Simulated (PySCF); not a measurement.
Frequency calculation, with input and output: SiH2O2

System: SiH2O2.
Method: RKS PBE0-D4/def2-TZVP, density fitting (PySCF 2.14.0).

The geometry comes from this level: PBE0-D4/def2-TZVP.

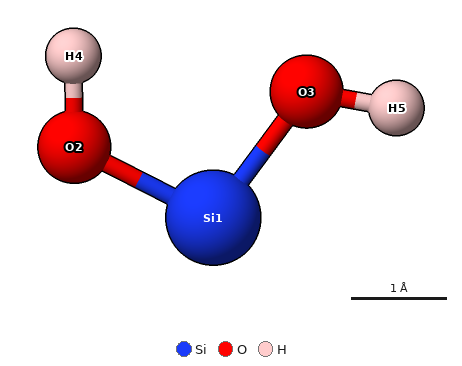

Fig. 1: The input geometry (ball-and-stick view, seen on its broad side; atoms are numbered from 1 in the order of the input). Bond lengths as drawn: H–O 0.96 Å and O–Si 1.64 to 1.66 Å.

**Input**
```python
import json, numpy as np
from pyscf import gto, scf, dft, mp, cc
EV, BOHR = 27.211386245988, 0.529177210903
mol = gto.M(atom="""
Si 0.507065 0.473146 1.063830
O -0.252008 1.646215 0.201102
O 1.903386 0.341405 0.171300
H 0.205573 1.996236 -0.571330
H 2.542804 -0.304703 0.480372
""", basis="def2-tzvp", charge=0, spin=0, max_memory=8670, verbose=0)
def mean_field(mol, dm=None):
    mf = dft.RKS(mol, xc="pbe0").density_fit()
    mf.conv_tol = 1e-9; mf.grids.level = 4
    mf.kernel(dm0=dm)
    if not mf.converged: mf = mf.newton().run(mf.mo_coeff, mf.mo_occ)
    assert mf.converged
    return mf
def d4(mol):
    from pyscf.dispersion.dftd4 import DFTD4Dispersion
    real = gto.M(atom=[(mol.atom_pure_symbol(i), mol.atom_coord(i)) for i in range(5)], unit='B', charge=mol.charge, spin=None, basis='def2-svp', verbose=0)
    r = DFTD4Dispersion(real, xc="pbe0", atm=True).get_dispersion(grad=True); return r["energy"], r["gradient"]
def energy_and_gradient(mol, dm=None):
    mf = mean_field(mol, dm); e, g = d4(mol)
    return mf, (mf.e_tot + e) * EV, (mf.nuc_grad_method().kernel()[:5] + g) * EV / BOHR
out = {}
from pyscf.hessian import thermo
mf = mean_field(mol); n = mol.natm; h = mf.Hessian().kernel(); x0 = mol.atom_coords()
for i in range(n):
    for a in range(3):
        g = []
        for s in (1, -1):
            x = x0.copy(); x[i, a] += s * 0.005; g.append(d4(mol.set_geom_(x, unit='B', inplace=False))[1])
        h[i, :, a, :] += (g[0] - g[1]) / 0.01
for i in range(n): h[i, i] -= h[i].sum(0)  # translational sum rule: the analytic Hessian lacks the grid's response
w = thermo.harmonic_analysis(mol, h, imaginary_freq=False)['freq_wavenumber']; r = w[w > 0] * 1.239842e-4; T = [298.15, 498.15, 698.15, 898.15]
print("Vibrations: " + " ".join(f"{a:.2f}" for a in w) + f" cm⁻¹, zero-point energy {r.sum() / 2:.6f} eV")
A = [r.sum() / 2 + 8.617333e-5 * t * np.log(1 - np.exp(-r / 8.617333e-5 / t)).sum() for t in T]
out.update(energy=(mf.e_tot + d4(mol)[0]) * EV, converged=True, hessian=(h.transpose(0, 2, 1, 3).reshape(3 * n, -1) * EV / BOHR**2).round(5).tolist(), temperatures=T, free_energy=A)
out['s2'] = mf.spin_square()[0]; out['nelec'] = mol.nelec
print(f"Total energy {out['energy']:.6f} eV, <S^2> {out['s2']:.4f}")
json.dump(out, open("out.json", "w"), default=float)
```

Hardware: 4 threads of Intel Xeon @ 2.50GHz, 180 GiB of memory available, shared host.

Run as:
```bash
OMP_NUM_THREADS=4 python run.py
```

**Output**
```
Vibrations: 324.44 451.95 515.57 782.85 802.85 855.55 913.34 3838.24 3898.04 cm⁻¹, zero-point energy 0.767638 eV
Total energy -12000.402462 eV, <S^2> 0.0000
```

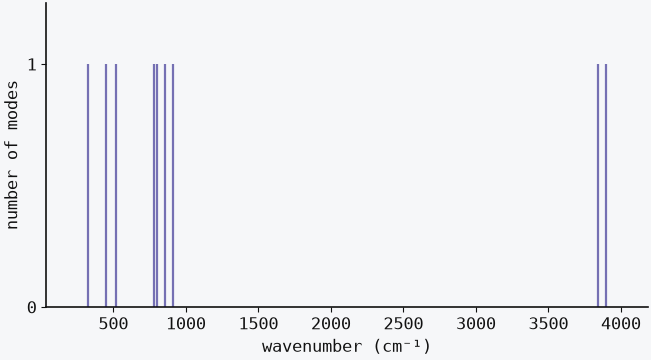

Fig. 2: Harmonic vibrational wavenumbers from the force constants; neighbouring modes closer than 16 cm⁻¹ are counted in one stick. 9 modes from 324 to 3898 cm⁻¹, none imaginary.

**Results in brief**

| quantity | value |
| --- | --- |
| outcome | converged |
| total energy | −12000.4025 eV |
| wall time | 99 s (CPU time 4.9 min) |
| peak memory | 1.5 GiB |
